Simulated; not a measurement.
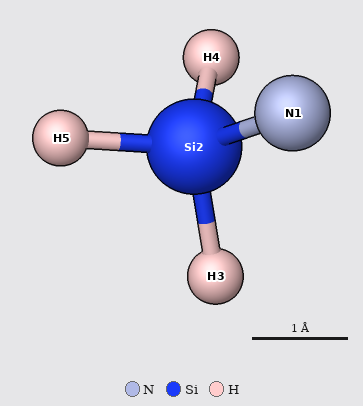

**Figure 1.** The input geometry (ball-and-stick view, seen at a tilt; atoms are numbered from 1 in the order of the input). Bond lengths as drawn: H–Si 1.48 Å and N–Si 1.66 Å.

## SiNH3: single-point calculation

System: SiNH3.
Method: BCCD(T)/STO-3G, RHF.

The run did not end well. The geometry is that of the parent species in another charge or spin state. The geometry comes from this level: GFN2-xTB.

## The program's output
```
Functional definition: HF
  name "HF"
  exchange = exact_x
  correlation = 0
these checks for a lower state are left out or cut short: cluster_reference, increment
291 factors; integrals over basis functions are off by at most 1.1e-8 eV
mean field evaluation 1: about -9275.4562 eV, gradient 1.5e1 eV
mean field evaluation 2: about -9275.4679 eV, gradient 1.5e1 eV
mean field evaluation 4: about -9276.7485 eV, gradient 1.2e0 eV
mean field evaluation 8: about -9276.7615 eV, gradient 7.0e-3 eV
mean field evaluation 16: about -9276.7615 eV, gradient 2.3e-8 eV
mean field evaluation 32: about -9276.7603 eV, gradient 1.1e-2 eV
mean field -9276.76152958 eV, -340.9146981974 hartree, gradient 2.4e-8 eV, S^2 0.000000; 4 other end points of the search recorded, 0 dependent functions left out; unrestricted orbitals would lower it
6 core orbitals not correlated: weight in the atoms' cores, before any rotation towards them, 1.000 or more for the frozen orbitals, at most 0.000 for the correlated occupied ones
reference -9276.76152958 eV, -340.9146981974 hartree; 6, 6 occupied and 5, 5 virtual orbitals, 291 factors
second order -1.71196336 eV of doubles, -0.00000000 eV of singles
cycle   1  -2.26292561 eV  change   -5.5e-1 eV  update   7.1e-2
cycle   2  -2.61827570 eV  change   -3.6e-1 eV  update   3.6e-2
cycle   3  -2.65409561 eV  change   -3.6e-2 eV  update   1.9e-2
cycle   4  -2.67603716 eV  change   -2.2e-2 eV  update   1.6e-2
cycle   5  -2.70275407 eV  change   -2.7e-2 eV  update   1.4e-2
cycle   6  -2.73046642 eV  change   -2.8e-2 eV  update   1.3e-2
cycle   7  -2.80055074 eV  change   -7.0e-2 eV  update   1.2e-2
cycle   8  -2.89322693 eV  change   -9.3e-2 eV  update   8.2e-3
cycle   9  -2.89458910 eV  change   -1.4e-3 eV  update   3.1e-3
cycle  10  -2.90678886 eV  change   -1.2e-2 eV  update   1.7e-3
cycle  11  -2.90585130 eV  change    9.4e-4 eV  update   8.6e-4
cycle  12  -2.90627473 eV  change   -4.2e-4 eV  update   5.2e-4
cycle  13  -2.90710441 eV  change   -8.3e-4 eV  update   3.7e-4
cycle  14  -2.90606742 eV  change    1.0e-3 eV  update   1.9e-4
cycle  15  -2.90640806 eV  change   -3.4e-4 eV  update   1.1e-4
cycle  16  -2.90648913 eV  change   -8.1e-5 eV  update   5.9e-5
cycle  17  -2.90649448 eV  change   -5.3e-6 eV  update   2.6e-5
cycle  18  -2.90646486 eV  change    3.0e-5 eV  update   1.2e-5
cycle  19  -2.90646600 eV  change   -1.1e-6 eV  update   5.4e-6
cycle  20  -2.90646491 eV  change    1.1e-6 eV  update   3.6e-6
cycle  21  -2.90646416 eV  change    7.5e-7 eV  update   2.7e-6
cycle  22  -2.90646831 eV  change   -4.1e-6 eV  update   2.5e-6
cycle  23  -2.90646736 eV  change    9.5e-7 eV  update   2.4e-6
cycle  24  -2.90646745 eV  change   -8.6e-8 eV  update   2.4e-6
cycle  25  -2.90646690 eV  change    5.5e-7 eV  update   2.4e-6
cycle  26  -2.90646403 eV  change    2.9e-6 eV  update   2.4e-6
cycle  27  -2.90646318 eV  change    8.4e-7 eV  update   2.3e-6
cycle  28  -2.90646315 eV  change    3.6e-8 eV  update   2.3e-6
cycle  29  -2.90646331 eV  change   -1.6e-7 eV  update   2.3e-6
cycle  30  -2.90646327 eV  change    4.2e-8 eV  update   2.3e-6
cycle  31  -2.90646328 eV  change   -1.1e-8 eV  update   2.3e-6
cycle  32  -2.90646312 eV  change    1.6e-7 eV  update   2.3e-6
cycle  33  -2.90646305 eV  change    7.1e-8 eV  update   2.3e-6
cycle  34  -2.90646307 eV  change   -2.1e-8 eV  update   2.3e-6
cycle  35  -2.90646310 eV  change   -2.8e-8 eV  update   2.3e-6
cycle  36  -2.90646302 eV  change    7.6e-8 eV  update   2.3e-6
cycle  37  -2.90646293 eV  change    9.3e-8 eV  update   2.3e-6
cycle  38  -2.90646295 eV  change   -2.0e-8 eV  update   2.3e-6
cycle  39  -2.90646293 eV  change    1.5e-8 eV  update   2.3e-6
cycle  40  -2.90646292 eV  change    1.4e-8 eV  update   2.3e-6
cycle  41  -2.90646292 eV  change  -7.1e-10 eV  update   2.3e-6
cycle  42  -2.90646292 eV  change    2.1e-9 eV  update   2.3e-6
cycle  43  -2.90646296 eV  change   -4.8e-8 eV  update   2.3e-6
cycle  44  -2.90646306 eV  change   -9.2e-8 eV  update   2.3e-6
cycle  45  -2.90646286 eV  change    2.0e-7 eV  update   2.3e-6
cycle  46  -2.90646314 eV  change   -2.8e-7 eV  update   2.3e-6
cycle  47  -2.90646328 eV  change   -1.4e-7 eV  update   2.3e-6
cycle  48  -2.90646597 eV  change   -2.7e-6 eV  update   2.3e-6
cycle  49  -2.90646594 eV  change    2.6e-8 eV  update   2.4e-6
cycle  50  -2.90646601 eV  change   -7.2e-8 eV  update   2.4e-6
cycle  51  -2.90646619 eV  change   -1.8e-7 eV  update   2.4e-6
cycle  52  -2.90646722 eV  change   -1.0e-6 eV  update   2.4e-6
cycle  53  -2.90647720 eV  change   -1.0e-5 eV  update   2.4e-6
cycle  54  -2.90647574 eV  change    1.5e-6 eV  update   2.7e-6
cycle  55  -2.90648420 eV  change   -8.5e-6 eV  update   2.6e-6
cycle  56  -2.90647948 eV  change    4.7e-6 eV  update   3.1e-6
cycle  57  -2.90646287 eV  change    1.7e-5 eV  update   2.8e-6
cycle  58  -2.90646213 eV  change    7.3e-7 eV  update   2.3e-6
cycle  59  -2.90652867 eV  change   -6.7e-5 eV  update   2.3e-6
cycle  60  -2.90678583 eV  change   -2.6e-4 eV  update   7.0e-6
cycle  61  -2.90681201 eV  change   -2.6e-5 eV  update   3.3e-5
cycle  62  -2.90688446 eV  change   -7.2e-5 eV  update   3.5e-5
cycle  63  -2.90695295 eV  change   -6.8e-5 eV  update   4.3e-5
cycle  64  -2.90716672 eV  change   -2.1e-4 eV  update   5.0e-5
cycle  65  -2.90657346 eV  change    5.9e-4 eV  update   7.2e-5
cycle  66  -2.90660602 eV  change   -3.3e-5 eV  update   1.2e-5
cycle  67  -2.90654544 eV  change    6.1e-5 eV  update   1.5e-5
cycle  68  -2.91839922 eV  change   -1.2e-2 eV  update   8.5e-6
cycle  69  -2.90768401 eV  change    1.1e-2 eV  update   1.2e-3
cycle  70  -2.90637826 eV  change    1.3e-3 eV  update   1.2e-4
cycle  71  -2.91089868 eV  change   -4.5e-3 eV  update   9.6e-6
cycle  72  -2.90626817 eV  change    4.6e-3 eV  update   4.6e-4
cycle  73  -2.90912983 eV  change   -2.9e-3 eV  update   2.0e-5
cycle  74  -2.91435783 eV  change   -5.2e-3 eV  update   2.7e-4
cycle  75  -2.91191991 eV  change    2.4e-3 eV  update   8.0e-4
cycle  76  -2.92035447 eV  change   -8.4e-3 eV  update   5.6e-4
cycle  77  -2.91789620 eV  change    2.5e-3 eV  update   1.4e-3
cycle  78  -2.91716366 eV  change    7.3e-4 eV  update   1.2e-3
cycle  79  -2.91592534 eV  change    1.2e-3 eV  update   1.1e-3
cycle  80  -2.91177041 eV  change    4.2e-3 eV  update   9.6e-4
cycle  81  -2.90638966 eV  change    5.4e-3 eV  update   5.4e-4
cycle  82  -2.90638529 eV  change    4.4e-6 eV  update   9.2e-6
cycle  83  -2.90660983 eV  change   -2.2e-4 eV  update   1.0e-5
cycle  84  -2.90795957 eV  change   -1.3e-3 eV  update   1.7e-5
cycle  85  -2.90746754 eV  change    4.9e-4 eV  update   1.5e-4
cycle  86  -2.90680640 eV  change    6.6e-4 eV  update   1.0e-4
cycle  87  -2.90672449 eV  change    8.2e-5 eV  update   3.6e-5
cycle  88  -2.90660482 eV  change    1.2e-4 eV  update   2.8e-5
cycle  89  -2.90640636 eV  change    2.0e-4 eV  update   1.6e-5
cycle  90  -2.91115297 eV  change   -4.7e-3 eV  update   8.8e-6
cycle  91  -2.90653083 eV  change    4.6e-3 eV  update   4.8e-4
cycle  92  -2.90693825 eV  change   -4.1e-4 eV  update   9.0e-6
cycle  93  -2.90689880 eV  change    3.9e-5 eV  update   4.8e-5
cycle  94  -2.90635994 eV  change    5.4e-4 eV  update   4.4e-5
cycle  95  -2.91239621 eV  change   -6.0e-3 eV  update   1.2e-5
cycle  96  -2.90762121 eV  change    4.8e-3 eV  update   6.1e-4
cycle  97  -2.91110584 eV  change   -3.5e-3 eV  update   1.2e-4
cycle  98  -2.91058351 eV  change    5.2e-4 eV  update   4.7e-4
cycle  99  -2.90933050 eV  change    1.3e-3 eV  update   4.2e-4
cycle 100  -2.91017341 eV  change   -8.4e-4 eV  update   2.9e-4
cycle 101  -2.90859727 eV  change    1.6e-3 eV  update   3.8e-4
cycle 102  -2.90830268 eV  change    2.9e-4 eV  update   2.2e-4
cycle 103  -2.90877602 eV  change   -4.7e-4 eV  update   1.9e-4
cycle 104  -2.90969153 eV  change   -9.2e-4 eV  update   2.4e-4
cycle 105  -2.90635504 eV  change    3.3e-3 eV  update   3.3e-4
cycle 106  -2.90638300 eV  change   -2.8e-5 eV  update   1.3e-5
cycle 107  -2.90655128 eV  change   -1.7e-4 eV  update   1.0e-5
cycle 108  -2.90864155 eV  change   -2.1e-3 eV  update   1.1e-5
cycle 109  -2.90710570 eV  change    1.5e-3 eV  update   2.2e-4
cycle 110  -2.90831940 eV  change   -1.2e-3 eV  update   6.7e-5
cycle 111  -2.90907337 eV  change   -7.5e-4 eV  update   1.9e-4
cycle 112  -2.92112126 eV  change   -1.2e-2 eV  update   2.7e-4
cycle 113  -2.91210132 eV  change    9.0e-3 eV  update   1.5e-3
cycle 114  -2.91202593 eV  change    7.5e-5 eV  update   5.7e-4
cycle 115  -2.91178823 eV  change    2.4e-4 eV  update   5.7e-4
cycle 116  -2.91468165 eV  change   -2.9e-3 eV  update   5.4e-4
cycle 117  -2.91558014 eV  change   -9.0e-4 eV  update   8.4e-4
cycle 118  -2.92031426 eV  change   -4.7e-3 eV  update   9.3e-4
cycle 119  -2.90635464 eV  change    1.4e-2 eV  update   1.4e-3
cycle 120  -2.90650312 eV  change   -1.5e-4 eV  update   1.3e-5
cycle 121  -2.90641694 eV  change    8.6e-5 eV  update   7.8e-6
cycle 122  -2.92420273 eV  change   -1.8e-2 eV  update   7.9e-6
cycle 123  -2.92491148 eV  change   -7.1e-4 eV  update   1.8e-3
cycle 124  -2.92069508 eV  change    4.2e-3 eV  update   1.9e-3
cycle 125  -2.92609294 eV  change   -5.4e-3 eV  update   1.4e-3
cycle 126  -2.91947156 eV  change    6.6e-3 eV  update   2.0e-3
cycle 127  -2.91660275 eV  change    2.9e-3 eV  update   1.3e-3
cycle 128  -2.92043253 eV  change   -3.8e-3 eV  update   1.0e-3
cycle 129  -2.90979576 eV  change    1.1e-2 eV  update   1.4e-3
cycle 130  -2.90639942 eV  change    3.4e-3 eV  update   3.4e-4
cycle 131  -2.90651369 eV  change   -1.1e-4 eV  update   9.1e-6
cycle 132  -2.90645782 eV  change    5.6e-5 eV  update   8.0e-6
cycle 133  -2.90637912 eV  change    7.9e-5 eV  update   6.3e-6
cycle 134  -2.90639139 eV  change   -1.2e-5 eV  update   1.1e-5
cycle 135  -2.90647534 eV  change   -8.4e-5 eV  update   9.8e-6
cycle 136  -2.90642760 eV  change    4.8e-5 eV  update   6.3e-6
cycle 137  -2.90679146 eV  change   -3.6e-4 eV  update   7.3e-6
cycle 138  -2.90650128 eV  change    2.9e-4 eV  update   3.5e-5
cycle 139  -3.04404770 eV  change   -1.4e-1 eV  update   7.3e-6
cycle 140  -2.90932706 eV  change    1.3e-1 eV  update   1.3e-2
cycle 141  -3.16891781 eV  change   -2.6e-1 eV  update   2.9e-4
cycle 142  -3.12387249 eV  change    4.5e-2 eV  update   2.4e-2
cycle 143  -3.03982590 eV  change    8.4e-2 eV  update   2.0e-2
cycle 144  -2.94769968 eV  change    9.2e-2 eV  update   1.3e-2
cycle 145  -2.91447834 eV  change    3.3e-2 eV  update   4.1e-3
cycle 146  -2.90871881 eV  change    5.8e-3 eV  update   8.2e-4
cycle 147  -2.90734054 eV  change    1.4e-3 eV  update   2.3e-4
cycle 148  -2.90650598 eV  change    8.3e-4 eV  update   9.0e-5
cycle 149  -2.90704670 eV  change   -5.4e-4 eV  update   7.5e-6
cycle 150  -2.90734684 eV  change   -3.0e-4 eV  update   6.1e-5
cycle 151  -2.90867703 eV  change   -1.3e-3 eV  update   9.0e-5
cycle 152  -2.90704105 eV  change    1.6e-3 eV  update   2.3e-4
cycle 153  -2.90897162 eV  change   -1.9e-3 eV  update   5.9e-5
cycle 154  -2.91501824 eV  change   -6.0e-3 eV  update   2.6e-4
cycle 155  -2.91463538 eV  change    3.8e-4 eV  update   8.7e-4
cycle 156  -2.91636261 eV  change   -1.7e-3 eV  update   8.3e-4
cycle 157  -2.91857116 eV  change   -2.2e-3 eV  update   1.0e-3
cycle 158  -2.91490006 eV  change    3.7e-3 eV  update   1.2e-3
cycle 159  -2.90723355 eV  change    7.7e-3 eV  update   8.6e-4
cycle 160  -2.90628593 eV  change    9.5e-4 eV  update   7.8e-5
cycle 161  -2.90630328 eV  change   -1.7e-5 eV  update   1.9e-5
cycle 162  -2.90684760 eV  change   -5.4e-4 eV  update   1.8e-5
cycle 163  -2.90661821 eV  change    2.3e-4 eV  update   4.0e-5
cycle 164  -2.90707789 eV  change   -4.6e-4 eV  update   1.8e-5
cycle 165  -2.90622095 eV  change    8.6e-4 eV  update   6.4e-5
cycle 166  -2.90620083 eV  change    2.0e-5 eV  update   2.6e-5
cycle 167  -2.90691056 eV  change   -7.1e-4 eV  update   2.8e-5
cycle 168  -2.91335505 eV  change   -6.4e-3 eV  update   4.6e-5
cycle 169  -2.90969777 eV  change    3.7e-3 eV  update   7.0e-4
cycle 170  -2.90833474 eV  change    1.4e-3 eV  update   3.3e-4
cycle 171  -2.90931534 eV  change   -9.8e-4 eV  update   1.9e-4
cycle 172  -2.91070678 eV  change   -1.4e-3 eV  update   2.9e-4
cycle 173  -2.90914492 eV  change    1.6e-3 eV  update   4.3e-4
cycle 174  -2.90637938 eV  change    2.8e-3 eV  update   2.7e-4
cycle 175  -2.90617290 eV  change    2.1e-4 eV  update   1.1e-5
cycle 176  -2.90641008 eV  change   -2.4e-4 eV  update   3.1e-5
cycle 177  -2.90670285 eV  change   -2.9e-4 eV  update   8.5e-6
cycle 178  -2.90646914 eV  change    2.3e-4 eV  update   2.5e-5
cycle 179  -2.90669624 eV  change   -2.3e-4 eV  update   6.5e-6
cycle 180  -2.90643633 eV  change    2.6e-4 eV  update   2.4e-5
cycle 181  -2.90748294 eV  change   -1.0e-3 eV  update   7.1e-6
cycle 182  -2.90612140 eV  change    1.4e-3 eV  update   1.0e-4
cycle 183  -2.94772469 eV  change   -4.2e-2 eV  update   3.6e-5
cycle 184  -2.90779477 eV  change    4.0e-2 eV  update   4.2e-3
cycle 185  -3.01092289 eV  change   -1.0e-1 eV  update   1.4e-4
cycle 186  -2.91416764 eV  change    9.7e-2 eV  update   1.0e-2
cycle 187  -2.97799407 eV  change   -6.4e-2 eV  update   7.9e-4
cycle 188  -2.96295478 eV  change    1.5e-2 eV  update   7.1e-3
cycle 189  -2.96864071 eV  change   -5.7e-3 eV  update   5.7e-3
cycle 190  -2.95440546 eV  change    1.4e-2 eV  update   6.2e-3
cycle 191  -2.90725906 eV  change    4.7e-2 eV  update   4.8e-3
cycle 192  -2.90665299 eV  change    6.1e-4 eV  update   8.2e-5
cycle 193  -2.90842005 eV  change   -1.8e-3 eV  update   2.1e-5
cycle 194  -2.90852008 eV  change   -1.0e-4 eV  update   2.0e-4
cycle 195  -2.90789987 eV  change    6.2e-4 eV  update   2.1e-4
cycle 196  -2.90757661 eV  change    3.2e-4 eV  update   1.5e-4
cycle 197  -2.90748443 eV  change    9.2e-5 eV  update   1.1e-4
cycle 198  -2.90753244 eV  change   -4.8e-5 eV  update   1.1e-4
cycle 199  -2.90695427 eV  change    5.8e-4 eV  update   1.1e-4
cycle 200  -2.90925387 eV  change   -2.3e-3 eV  update   5.1e-5
cycle 201  -2.90891230 eV  change    3.4e-4 eV  update   2.9e-4
cycle 202  -2.90777347 eV  change    1.1e-3 eV  update   2.5e-4
cycle 203  -2.90805290 eV  change   -2.8e-4 eV  update   1.4e-4
cycle 204  -2.90802723 eV  change    2.6e-5 eV  update   1.6e-4
cycle 205  -2.90890306 eV  change   -8.8e-4 eV  update   1.6e-4
cycle 206  -2.91055151 eV  change   -1.6e-3 eV  update   2.5e-4
cycle 207  -2.90836869 eV  change    2.2e-3 eV  update   4.2e-4
cycle 208  -2.90822302 eV  change    1.5e-4 eV  update   2.0e-4
cycle 209  -2.90675324 eV  change    1.5e-3 eV  update   1.8e-4
cycle 210  -2.90785893 eV  change   -1.1e-3 eV  update   3.1e-5
cycle 211  -2.90796047 eV  change   -1.0e-4 eV  update   1.4e-4
cycle 212  -2.90837633 eV  change   -4.2e-4 eV  update   1.5e-4
cycle 213  -2.90720305 eV  change    1.2e-3 eV  update   2.0e-4
cycle 214  -2.90996791 eV  change   -2.8e-3 eV  update   7.5e-5
cycle 215  -2.90517500 eV  change    4.8e-3 eV  update   3.6e-4
cycle 216  -2.90527596 eV  change   -1.0e-4 eV  update   1.3e-4
cycle 217  -2.90526054 eV  change    1.5e-5 eV  update   1.2e-4
cycle 218  -2.90525474 eV  change    5.8e-6 eV  update   1.2e-4
cycle 219  -2.90542596 eV  change   -1.7e-4 eV  update   1.2e-4
cycle 220  -2.90579816 eV  change   -3.7e-4 eV  update   1.1e-4
cycle 221  -2.90643027 eV  change   -6.3e-4 eV  update   6.8e-5
cycle 222  -2.90660935 eV  change   -1.8e-4 eV  update   5.0e-6
cycle 223  -2.90746391 eV  change   -8.5e-4 eV  update   1.5e-5
cycle 224  -2.90748145 eV  change   -1.8e-5 eV  update   1.0e-4
cycle 225  -2.90816262 eV  change   -6.8e-4 eV  update   1.0e-4
cycle 226  -2.91094679 eV  change   -2.8e-3 eV  update   1.7e-4
cycle 227  -2.91086569 eV  change    8.1e-5 eV  update   4.6e-4
cycle 228  -2.91513885 eV  change   -4.3e-3 eV  update   4.5e-4
cycle 229  -2.91331408 eV  change    1.8e-3 eV  update   8.8e-4
cycle 230  -2.91422984 eV  change   -9.2e-4 eV  update   7.0e-4
cycle 231  -2.90668516 eV  change    7.5e-3 eV  update   7.9e-4
cycle 232  -2.90756123 eV  change   -8.8e-4 eV  update   2.3e-5
cycle 233  -2.90675633 eV  change    8.0e-4 eV  update   1.1e-4
cycle 234  -2.90719517 eV  change   -4.4e-4 eV  update   3.0e-5
cycle 235  -2.90559292 eV  change    1.6e-3 eV  update   7.5e-5
cycle 236  -2.90514882 eV  change    4.4e-4 eV  update   8.9e-5
cycle 237  -2.90530909 eV  change   -1.6e-4 eV  update   1.4e-4
cycle 238  -2.90543640 eV  change   -1.3e-4 eV  update   1.2e-4
cycle 239  -2.90582496 eV  change   -3.9e-4 eV  update   1.1e-4
cycle 240  -2.90792277 eV  change   -2.1e-3 eV  update   6.6e-5
cycle 241  -2.91857615 eV  change   -1.1e-2 eV  update   1.5e-4
cycle 242  -2.91754803 eV  change    1.0e-3 eV  update   1.2e-3
cycle 243  -2.90585452 eV  change    1.2e-2 eV  update   1.1e-3
cycle 244  -2.90555786 eV  change    3.0e-4 eV  update   6.3e-5
cycle 245  -2.90588796 eV  change   -3.3e-4 eV  update   9.3e-5
cycle 246  -2.90582618 eV  change    6.2e-5 eV  update   6.0e-5
cycle 247  -2.90621427 eV  change   -3.9e-4 eV  update   6.6e-5
cycle 248  -2.90629449 eV  change   -8.0e-5 eV  update   2.7e-5
cycle 249  -2.90592344 eV  change    3.7e-4 eV  update   1.9e-5
cycle 250  -2.90619029 eV  change   -2.7e-4 eV  update   5.6e-5
cycle 251  -2.90560382 eV  change    5.9e-4 eV  update   2.9e-5
cycle 252  -2.90495054 eV  change    6.5e-4 eV  update   8.9e-5
cycle 253  -2.90539535 eV  change   -4.4e-4 eV  update   1.6e-4
cycle 254  -2.90531616 eV  change    7.9e-5 eV  update   1.1e-4
cycle 255  -2.90563974 eV  change   -3.2e-4 eV  update   1.2e-4
cycle 256  -2.90812667 eV  change   -2.5e-3 eV  update   8.5e-5
cycle 257  -2.90585566 eV  change    2.3e-3 eV  update   1.7e-4
cycle 258  -2.91517093 eV  change   -9.3e-3 eV  update   6.2e-5
cycle 259  -2.92138106 eV  change   -6.2e-3 eV  update   8.9e-4
cycle 260  -2.90950830 eV  change    1.2e-2 eV  update   1.5e-3
cycle 261  -2.91032413 eV  change   -8.2e-4 eV  update   3.1e-4
cycle 262  -2.90765748 eV  change    2.7e-3 eV  update   4.0e-4
cycle 263  -2.90838332 eV  change   -7.3e-4 eV  update   1.2e-4
cycle 264  -2.90559107 eV  change    2.8e-3 eV  update   2.0e-4
cycle 265  -2.90567292 eV  change   -8.2e-5 eV  update   9.0e-5
cycle 266  -2.90529369 eV  change    3.8e-4 eV  update   8.1e-5
cycle 267  -2.90567627 eV  change   -3.8e-4 eV  update   1.2e-4
cycle 268  -2.90473252 eV  change    9.4e-4 eV  update   8.0e-5
cycle 269  -2.90602208 eV  change   -1.3e-3 eV  update   1.8e-4
cycle 270  -2.90568031 eV  change    3.4e-4 eV  update   4.5e-5
cycle 271  -2.90555467 eV  change    1.3e-4 eV  update   8.0e-5
cycle 272  -2.90579334 eV  change   -2.4e-4 eV  update   9.3e-5
cycle 273  -2.92298116 eV  change   -1.7e-2 eV  update   6.9e-5
cycle 274  -2.90657775 eV  change    1.6e-2 eV  update   1.7e-3
cycle 275  -2.90639458 eV  change    1.8e-4 eV  update   1.3e-5
cycle 276  -2.90689390 eV  change   -5.0e-4 eV  update   8.9e-6
cycle 277  -2.90789573 eV  change   -1.0e-3 eV  update   4.5e-5
cycle 278  -2.90833733 eV  change   -4.4e-4 eV  update   1.5e-4
cycle 279  -2.90810562 eV  change    2.3e-4 eV  update   1.9e-4
cycle 280  -2.90783141 eV  change    2.7e-4 eV  update   1.7e-4
cycle 281  -2.90746489 eV  change    3.7e-4 eV  update   1.4e-4
cycle 282  -2.90732651 eV  change    1.4e-4 eV  update   1.0e-4
cycle 283  -2.90818905 eV  change   -8.6e-4 eV  update   8.9e-5
cycle 284  -2.90800911 eV  change    1.8e-4 eV  update   1.8e-4
cycle 285  -2.90792379 eV  change    8.5e-5 eV  update   1.6e-4
cycle 286  -2.90770367 eV  change    2.2e-4 eV  update   1.5e-4
cycle 287  -2.90759481 eV  change    1.1e-4 eV  update   1.3e-4
cycle 288  -2.91169308 eV  change   -4.1e-3 eV  update   1.2e-4
cycle 289  -2.91619756 eV  change   -4.5e-3 eV  update   5.4e-4
cycle 290  -2.91759480 eV  change   -1.4e-3 eV  update   9.9e-4
cycle 291  -2.91799869 eV  change   -4.0e-4 eV  update   1.1e-3
cycle 292  -2.91595768 eV  change    2.0e-3 eV  update   1.2e-3
cycle 293  -2.91592037 eV  change    3.7e-5 eV  update   9.7e-4
cycle 294  -2.91290057 eV  change    3.0e-3 eV  update   9.7e-4
cycle 295  -2.91330366 eV  change   -4.0e-4 eV  update   6.6e-4
cycle 296  -2.90960251 eV  change    3.7e-3 eV  update   7.0e-4
cycle 297  -2.91645459 eV  change   -6.9e-3 eV  update   3.2e-4
cycle 298  -2.95163424 eV  change   -3.5e-2 eV  update   1.0e-3
cycle 299  -2.94907678 eV  change    2.6e-3 eV  update   4.5e-3
Error: not converged in 300 cycles: update norm 4.297e-3, energy change 1.441e-2 eV, smallest ratio of the change in the update to the step in singles and doubles: 7.2e-6
```

This output came from the following input.

## Input
```yaml
basis:
  gaussian: {orbitals: STO-3G}
crystal:
  periodic: [false, false, false]
  atoms:
    - symbol: "N"
      position_ang: [-1.536630, 0.334330, 0.479510]
    - symbol: Si
      position_ang: [0.010240, -0.002340, -0.003820]
    - symbol: H
      position_ang: [0.064950, -0.313200, -1.445390]
    - symbol: H
      position_ang: [0.555100, -1.162980, 0.727210]
    - symbol: H
      position_ang: [0.906340, 1.144190, 0.242490]
scf: {omitted_lower_state_checks: [cluster_reference, increment]}
correlation: {method: bccd_t, frozen_orbitals: {H: 0, "N": 1, Si: 5}}
accuracy: high
```

Command:
```bash
dft run run.yaml --threads 1 --pin off --max-ram 2610MiB --events-out events.jsonl --progress --plain --runs-dir runs
```

## Outcome

| quantity | value |
| --- | --- |
| outcome | not converged |
| hardware | 1 thread of Arm Neoverse V1, 24 GiB of memory available, shared host |
| peak memory | 0.081 GiB |

## Diagnosis

The run did not converge: “not converged in 300 cycles: update norm 4.297e-3, energy change 1.441e-2 eV, smallest ratio of the change in the update to the step in singles and doubles: 7.2e-6” Its last values are not results.

Run time: the run behind this (5 atoms in its input) lasted 0.5 s of wall time on one thread of Arm Neoverse V1. The machine was shared, so the time is rough. The program was a development build.
